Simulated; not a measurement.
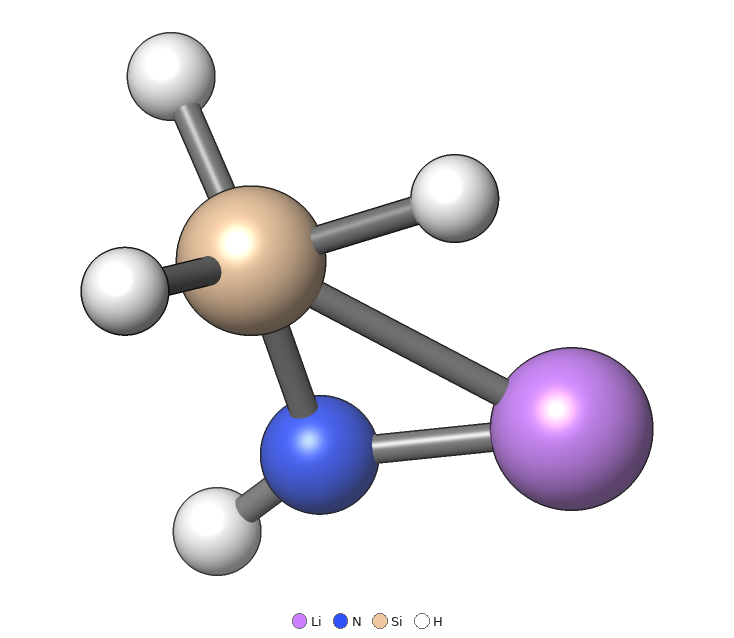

Computed geometry: PBE0-D4/def2-TZVP optimisation. No frequency run is at hand to confirm it as a minimum. Level of theory: RKS PBE0-D4/def2-TZVPP.

**Give the HOMO energy (Kohn–Sham orbital) at this level.**

−5.88 eV.

**What is the LUMO energy (Kohn–Sham orbital)?**

−0.92 eV.

**Give the dispersion correction at this level.**

−8.9 kJ/mol.

Cost: the PBE0-D4/def2-TZVPP run behind this (7 atoms in its input) took 2.5 s on 2 threads of Intel Xeon Platinum 8259CL. The host was shared with other jobs. The program was a development build.
